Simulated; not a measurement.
# C$_{2}$H$_{2}$Cl$_{2}$Si: single-point calculation

C$_{2}$H$_{2}$Cl$_{2}$Si, multiplicity 3, SMILES C#C[SiH](Cl)Cl, computed with wB97M-V/def2-SVP, UKS.

The run did not end well. The geometry is that of the parent species in another charge or spin state. The geometry comes from this level: PBE0-D4/def2-TZVP.

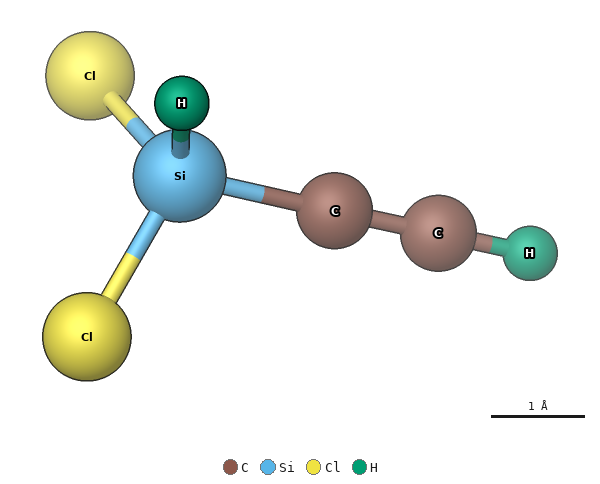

Fig. 1: The input geometry (ball-and-stick view, seen at a tilt).

### The input
```yaml
crystal:
  periodic: [false, false, false]
  atoms:
    - {symbol: C, position_ang: [0.222100, -0.669300, 1.881600]}
    - {symbol: C, position_ang: [0.127700, -0.285200, 0.743200]}
    - {symbol: Si, position_ang: [0.012700, 0.282700, -0.968900]}
    - {symbol: Cl, position_ang: [-1.510600, -0.698400, -1.899200]}
    - {symbol: Cl, position_ang: [-0.353700, 2.286200, -0.986900]}
    - {symbol: H, position_ang: [0.302500, -1.008200, 2.889500]}
    - {symbol: H, position_ang: [1.260700, 0.024000, -1.705100]}
basis:
  gaussian:
    orbitals: def2-SVP
magnetization:
  spin_polarized: true
  initial_magnetization: 2
hamiltonian:
  xc: {name: wB97M-V}
accuracy: high
output: {orbitals: {seedname: orbitals}}
```

Launch command:
```bash
dft run job.yaml --threads 1 --pin off --max-ram 3480MiB --events-out events.jsonl --progress --plain --runs-dir runs
```

### Output
```
Functional definition: wB97M-V
  name "wB97M-V"
  parameter omega = 0.3/bohr
  parameter cx = 0.15
  parameter cx01 = 1.007
  parameter cx10 = 0.259
  parameter css00 = 0.443
  parameter css04 = -1.437
  parameter css10 = -4.535
  parameter css20 = -3.390
  parameter css43 = 4.278
  parameter cos00 = 1.000
  parameter cos10 = 1.358
  parameter cos20 = 2.924
  parameter cos21 = -8.812
  parameter cos60 = -1.390
  parameter cos61 = 9.142
  parameter b = 6.0
  parameter c = 0.01
  gx(w, u) = 1 - cx + cx01*u + cx10*w
  gss(w, u) = css00 + css04*u^4 + css10*w + css20*w^2 + css43*w^4*u^3
  gos(w, u) = cos00 + cos10*w + (cos20 + cos21*u)*w^2 + (cos60 + cos61*u)*w^6
  exchange = spin_sum(e_x_unif_sr(omega)*gx(b97_w, b97_u_x)) + cx*exact_x_sr(omega) + exact_x_lr(omega)
  correlation = spin_sum(e_c_pw_mod_same_spin*gss(b97_w, b97_u_same))
      + integral(e_c_pw_mod_opposite_spin*gos(b97_w_opposite, b97_u_opposite)) + vv10(b, c)
1847 factors; integrals over basis functions are off by at most 4.0e-9 eV
374 factors; integrals over basis functions are off by at most 2.3e-9 eV
mean field evaluation 1: about -35001.1097 eV, gradient 3.3e1 eV
mean field evaluation 2: about -34993.8017 eV, gradient 5.0e1 eV
mean field evaluation 4: about -35010.5204 eV, gradient 3.3e0 eV
mean field evaluation 8: about -35010.7777 eV, gradient 2.5e-1 eV
mean field evaluation 16: about -35010.7788 eV, gradient 3.0e-3 eV
mean field evaluation 32: about -35010.7788 eV, gradient 8.8e-8 eV
```

### Outcome

```json
{"quantity": "outcome", "value": "stopped at the time limit"}
{"quantity": "hardware", "value": "1 thread of Arm Neoverse V2, 24 GiB of memory available, shared host"}
{"quantity": "wall time", "value": "7.1 min"}
{"quantity": "peak memory", "value": "1.2 GiB"}
```

### What went wrong

The run was cut off by its time limit, so the output is incomplete.
